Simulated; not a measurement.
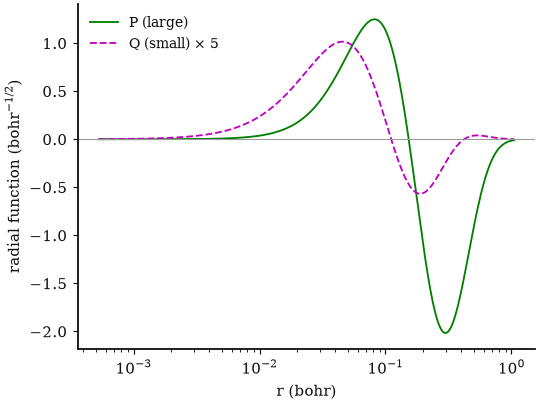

The Am⁴⁰⁺ ion; electrons: [Kr] 4d10 4f9 (4f5/2: 6, 4f7/2: 3). Computed with the in-house radial solver: Dirac Kohn-Sham, BLYP, spin-unpolarised, spherical densities, point nucleus.

The plot shows the large and small radial components of one occupied spinor.

**Which spinor (n, l, j) is it?**

It is 4d3/2. The spinor has κ = 2: the large component has l = 2 and 1 radial node (r = 0.153 bohr), the small one has l = 1. The small component carries 0.36 % of the norm; ⟨r⟩ = 0.316 bohr and the eigenvalue is −2234 eV. The nodes of P give n − l − 1 and its extent picks the shell; Q has as many nodes as P for κ < 0 and one more for κ > 0.

Timing: the run behind this took 0.12 s on one thread (processor not recorded).
